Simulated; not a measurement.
## Run report: SnO, single-point calculation

- system: SnO (2 atoms in the cell)
- method: DFT PBEsol, scalar-relativistic, plane waves, PAW, no spin polarisation

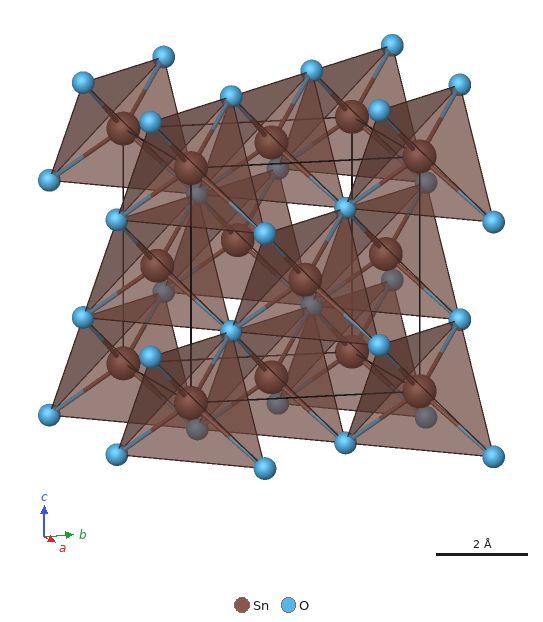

**Figure 1.** The structure as given in the input (polyhedral view of the cell 4 times as large as that of the calculation, set on its symmetry axes, seen slightly off an axis; polyhedra are completed across the faces of the cell). An atom can appear more than once, as a periodic image.

## Input
```yaml
crystal:
  lattice:
    - [0.0, 2.648765262, 2.648765262]
    - [2.648765262, 0.0, 2.648765262]
    - [2.648765262, 2.648765262, 0.0]
  atoms:
    - { symbol: Sn, position: [0.0, 0.0, 0.0] }
    - { symbol: O, position: [0.25, 0.25, 0.25] }
basis:
  ecutwfc: 420
kpoints:
  mp_grid: { grid: [6, 6, 6] }
hamiltonian:
  xc: pbesol
scf:
  occupations: { method: gaussian, width: 0.05 }
output:
  forces: true
  stress: true
  eigenvalues: true
```

Hardware: 4 threads of Oxide Virtual Turin-like (Zen 5), 32 GiB of memory available, shared host.

Command:
```bash
dft run input.yaml --threads 4 --pin off --max-ram 12288MiB --backend cpu --events-out ev --progress --plain --runs-dir out
```

## Log
```
Engine: dft, x86_64-unknown-linux-gnu
Pseudopotentials: kind: paw
Pseudopotential: Sn, paw, valence charge 14, recommended cutoff 420 eV (normal), Sn.paw
Pseudopotential: O, paw, valence charge 6, recommended cutoff 420 eV (normal), O.paw
Functional definition: PBEsol
  exchange = pbesol_x
  correlation = pbesol_c
Crystal: 2 atoms, lattice volume = 37.167 Å³
Basis set: ecut = 420 eV, 725 PW (Γ), exchange–correlation on 54×54×54 points (8 copies of the dense FFT grid, shifted against one another)
Bands: 14, of which v1, the nominal top of the filled ones, is band 10 counted from 1 (9 counted from 0)
Symmetry: 24 space group operations
Space group: F-43m (ITA 216), of the structure as read, at distance tolerance 3.3e-5 Å
k-points: 16 of 216 (time reversal used)
Non-local potential: Sn, projectors of the file, l = 0: 2, l = 1: 2, l = 2: 2, l = 3: 2
Non-local potential: O, projectors of the file, l = 0: 2, l = 1: 2, l = 2: 1
PAW form: soft (Blöchl's): semilocal exchange-correlation on the pseudo side does not see the compensation charge
PAW frozen core: Sn, regenerated for the run's functional, and the local potential with it (the file was generated under x = pbe(κ = 0.804, μ = 0.2195149727645171), c = pbe(β = 0.06672455060314922))
PAW frozen core: O, regenerated for the run's functional, and the local potential with it (the file was generated under x = pbe(κ = 0.804, μ = 0.2195149727645171), c = pbe(β = 0.06672455060314922))
PAW one-centre angular grid: Sn, 590 points (default); XC on 64 Gauss nodes
PAW one-centre angular grid: O, 110 points (default); XC on 64 Gauss nodes
Initial density: superposition of atomic densities (neutral atoms: chi_scale 0, normalization atom), corrected by the library's trained network
Initial wavefunctions: pseudopotential atomic-orbital guess
Functional: x = pbesol(κ = 0.804, μ = 0.12345679012345678), c = pbesol(β = 0.046)
SCF iter   1: F=—  HF=-6509.718333 eV  |F-HF|=—  |Δ(HF+E_count)|=         —  Δρ=2.23e-2  dr2=1.94e-1  ethr=1.77e-3  ⟨swp⟩=5.6  Hψ=1249  notcnv=0
preconditioner: auto → LDOS  [insulator: Δε(μ)=0.060 eV  Ē_g=19.178 eV  σ=0.050 eV  W_gap=0.56  n_scr=14 (ndim 8)  ℏωp=27.2 eV  f_vac=0.019  D(μ)=1.69/eV (n_scr^D=14)  ε∞_Penn≈3.0  β→1.0]
SCF iter   2: F=—  HF=-6509.686929 eV  |F-HF|=—  |Δ(HF+E_count)|=   3.14e-2  Δρ=6.14e-3  dr2=2.17e-2  ethr=9.72e-4  ⟨swp⟩=2.0  Hψ=414  notcnv=0
SCF iter   3: F=—  HF=-6509.681824 eV  |F-HF|=—  |Δ(HF+E_count)|=   5.11e-3  Δρ=3.66e-3  dr2=2.84e-3  ethr=1.09e-4  ⟨swp⟩=2.0  Hψ=448  notcnv=0
SCF iter   4: F=—  HF=-6509.681199 eV  |F-HF|=—  |Δ(HF+E_count)|=   6.25e-4  Δρ=1.17e-3  dr2=6.63e-4  ethr=1.42e-5  ⟨swp⟩=2.0  Hψ=444  notcnv=0
SCF iter   5: F=—  HF=-6509.680868 eV  |F-HF|=—  |Δ(HF+E_count)|=   3.30e-4  Δρ=1.12e-4  dr2=4.52e-6  ethr=3.32e-6  ⟨swp⟩=2.0  Hψ=385  notcnv=0
SCF iter   6: F=—  HF=-6509.680863 eV  |F-HF|=—  |Δ(HF+E_count)|=   5.74e-6  Δρ=1.74e-5  dr2=8.62e-8  ethr=5.00e-10  ⟨swp⟩=5.1  Hψ=1229  notcnv=0
SCF iter   7: F=-6509.680863 eV  HF=-6509.680863 eV  |F-HF|=1.40e-10  |Δ(HF+E_count)|=   2.66e-8  Δρ=7.05e-7  dr2=9.21e-11  ethr=4.31e-10  ⟨swp⟩=2.9  Hψ=774  notcnv=0
SCF 1 converged in 7 iterations: F = -6509.680863 eV  dr2 = 9.21e-11
  greatest PAW one-centre occupation: 0.993 electrons in one spin orbital (limit 2), on the Sn atom at site 0 (counted from 0), in its partial waves of l = 2
```

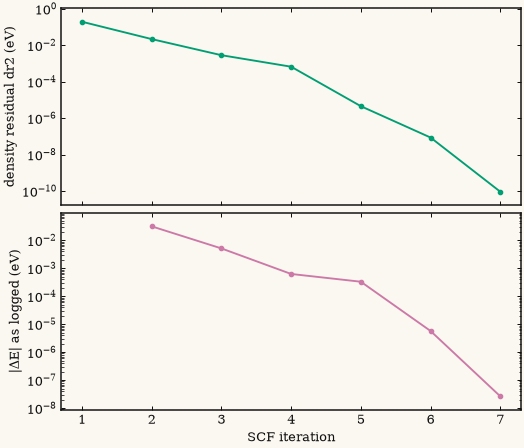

**Figure 2.** Convergence of the self-consistent field: density residual dr2 and size of the energy change against the SCF iteration. The residual falls at every step.

```
SCF converged after 7 iterations
Free energy (F): -6509.680863 eV
Harris-Foulkes:  -6509.680863 eV  (|F-HF|=1.40e-10)
Internal energy: -6509.679614 eV  (E = F + TS)
E sigma→0 (E₀):  -6509.680239 eV
Entropy (-TS):   -0.001248 eV (-0.624 meV/atom)
Fermi energy:    9.594664 eV
--- Per-component energies (eV) ---
  E_band       = -105.279792
  E_kinetic    = 360.516672
  E_local      = -1277.622053  (includes V_loc(G=0)·N_el)
  E_nonlocal   = 17.496578
  E_hartree    = 685.533522
  E_xc         = -452.810682
  E_vxc        = -191.015658  (∫ρ·V_xc dr)
  E_paw        = -4214.364178  (= ΣΔE_a)
  E_vpaw       = -385.724686  (= ΣTr[D̂ρ^β])
  E_aug_tail   = 0.002303  (compensation charges beyond the density's cutoff)
  E_ewald      = -1628.751904
  E_core_change = 0.320128  (= ΣΔE_core)
  E_smearing   = -0.001248  (= −TS)
  E_closure    = -0.000000  (closes the sum)
  Σ components = -6509.680863   (vs F -6509.680863, Δ=0.00e0)
--- Forces (eV/Å), atoms counted from 1 ---
  atom   1  Sn    -0.00000000     0.00000000     0.00000000
  atom   2  O      0.00000000    -0.00000000    -0.00000000
  max |Σ_I F_I| component: 7.40e-17 eV/Å
--- Stress (GPa, compression-positive) ---
        3.886482       0.000000      -0.000000
        0.000000       3.886482       0.000000
       -0.000000       0.000000       3.886482
  P = ⅓ Tr σ = 3.8865 GPa (38.865 kbar)
--- Band table (eV; the first three rows and the last of 16) ---
  k-point 0: bands = ["-12.3354", "-12.3354", "-12.3354", "-12.2658", "-12.2658", "-10.0186", "3.0434", "5.3970", "5.3970", "5.3970", "14.0595", "14.0595", "14.0595", "18.8363"]
  k-point 1: bands = ["-12.3891", "-12.3255", "-12.3255", "-12.2649", "-12.2649", "-9.8273", "2.3995", "5.2723", "5.2723", "5.9776", "12.7034", "14.1866", "14.1866", "19.1592"]
  k-point 2: bands = ["-12.4858", "-12.3157", "-12.3157", "-12.2529", "-12.2529", "-9.4263", "1.3910", "5.0393", "5.0393", "6.7417", "11.3644", "14.2390", "14.2390", "18.1962"]
  k-point 15: bands = ["-12.5864", "-12.2953", "-12.2827", "-12.2499", "-12.2449", "-8.9773", "1.3023", "3.7866", "3.7997", "9.5708", "9.8134", "13.0352", "13.9425", "16.7281"]
```

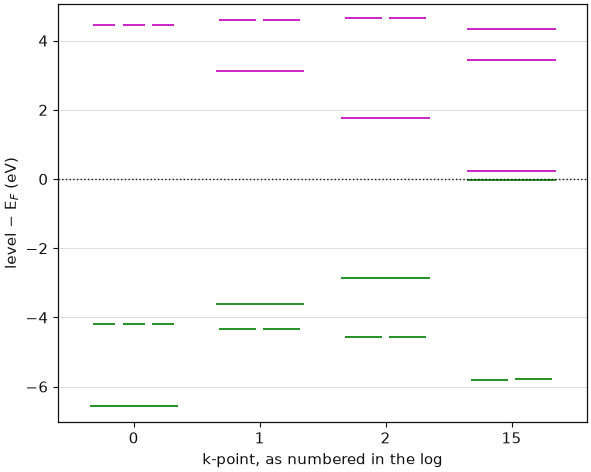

**Figure 3.** Kohn–Sham levels near the Fermi level (dotted) at the few k-points that the log prints; levels within 0.02 eV of each other stand side by side. The system is metallic on the full mesh.

## Results in brief

- outcome: converged
- space group (tolerance 0.01 Å): F-43m (216)
- electrons treated: 20
- free energy: −6509.6809 eV
- Fermi energy: 9.595 eV
- gap on the k-point mesh: none (metallic)
- pressure: 3.89 GPa
- largest force (length of the vector): under 0.001 eV/Å
- wall time: 0.83 s (CPU time 1.7 s)
- peak memory: 0.35 GiB
